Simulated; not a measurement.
# CCl$_{3}$NOTi: what the fields show

```xyz
7

C     0.8306   -1.6629    1.1522
Cl    1.0694    1.4193   -1.7901
Cl   -0.8535    2.2573    1.0662
Cl   -2.1666    0.0387   -1.3653
N     0.3506   -0.7230    0.5528
O     1.2895   -2.5617    1.7252
Ti   -0.3746    0.6982   -0.3523
```

Geometry: PBE0-D4/def2-SVP.

The calculation used an electronic-structure code, isolated molecule in a Gaussian basis; Kohn-Sham density functional theory, functional PBE0.

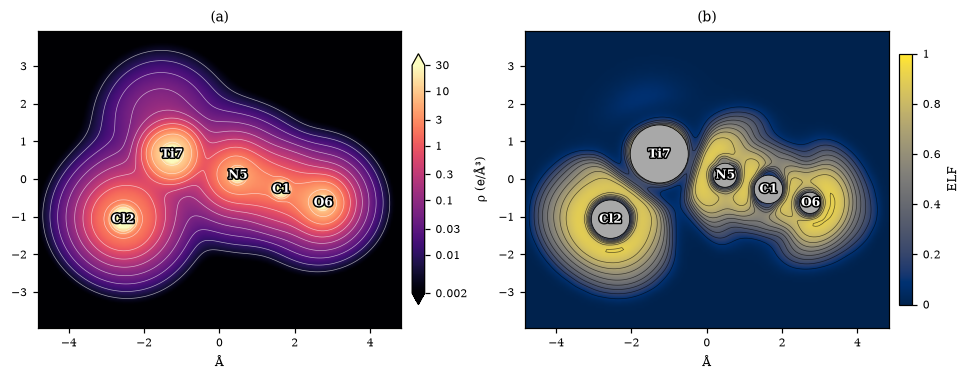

Figure 1. (a) electron density; (b) electron localisation function on the plane of atoms Cl2, Ti7 and N5. Grey discs cover the atomic cores in the ELF map.

### What do the fields say about this system?

Atoms in the plane: C, Cl, N, O and Ti. C–O (1.16 Å): the density is about 3.6 e/Å³ at the midpoint; the ELF peaks at about 0.85 between the atoms: a multiple bond. C–N (1.21 Å): ρ is about 3 e/Å³ halfway; the ELF peaks at about 0.85 between the atoms: a multiple bond. Ti–N (1.83 Å): ρ is about 0.98 e/Å³ halfway; the ELF peaks at about 0.85 in the valence shell of N, 0.6 Å from its nucleus, and is about 0.30 at the midpoint. Ti–Cl (2.16 Å): ρ is about 0.71 e/Å³ halfway; the ELF peaks at about 0.85 in the valence shell of Cl, 0.8 Å from its nucleus, and is about 0.40 at the midpoint. The ELF also peaks beside O6, away from the bonds: lone-pair regions.

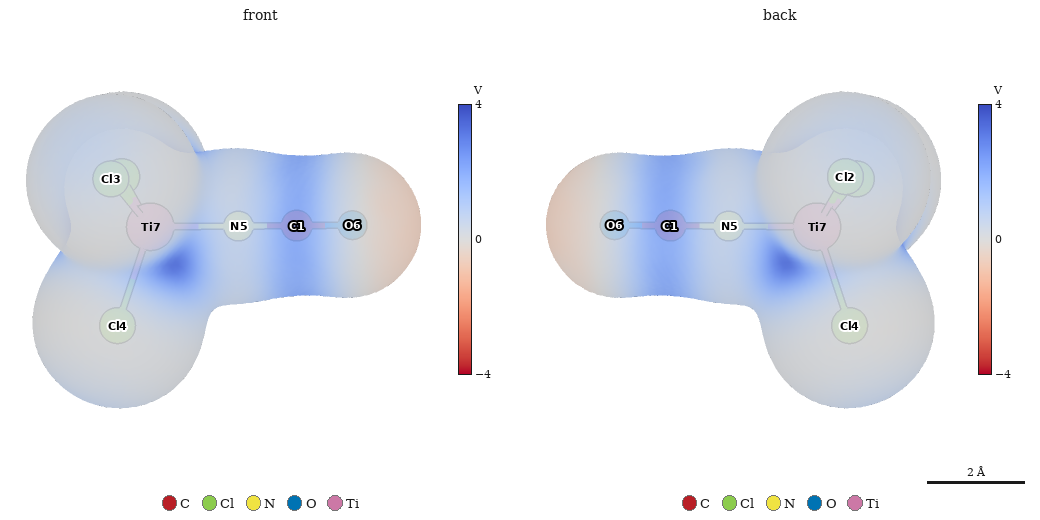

Figure 2. The electrostatic potential painted on the density surface at 0.004 e/bohr³, seen from the front and from behind; red is negative and blue positive.

### Describe the electrostatic potential map.

The most negative region (about −0.5 V) lies over O6, the most positive (about +3.0 V) over Ti7. Cl2 shows a σ-hole: about +0.5 V at the tip opposite its bond, against about +0.1 V on its flanks. Cl3 shows a σ-hole: about +0.5 V at the tip opposite its bond, against about +0.1 V on its flanks. Cl4 shows a σ-hole: about +0.5 V at the tip opposite its bond, against about +0.1 V on its flanks.

### What dipole moment does the calculation give?

Its dipole moment is 0.15 D.

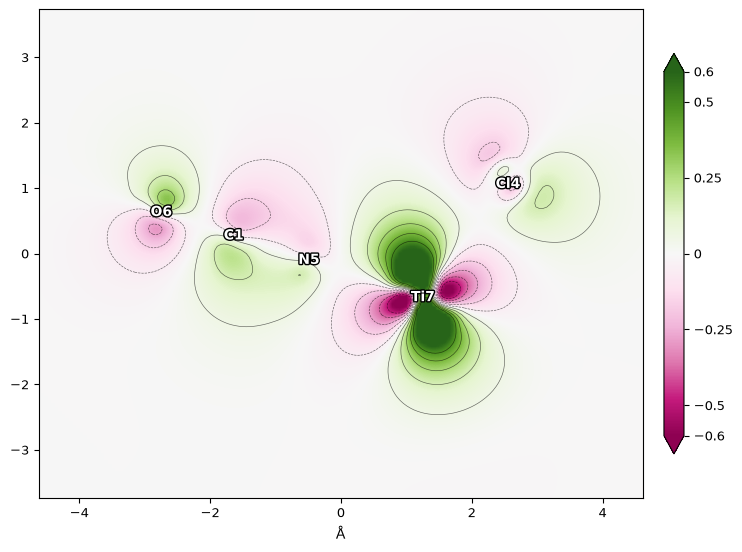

Figure 3. The LUMO on the plane of atoms Cl4, Ti7 and N5 (values in Å⁻³ᐟ²; the overall sign is arbitrary).

### Describe this orbital and give its energy.

Its weight (Hirshfeld) is mainly on Ti7 (about 70 %), Cl2 (about 5 %), Cl3 (about 5 %) and Cl4 (about 5 %). It is one of a degenerate set, so its orientation is arbitrary. Its energy is −3.88 eV.

The run behind this (7 atoms in its input) needed 9.9 s of wall time on 2 threads of Arm Neoverse V1. Command: `dft run input.yaml --threads 2 --pin off --max-ram 6090MiB --events-out events.jsonl --progress --plain --runs-dir runs`. The host was shared, and the program was a development build.
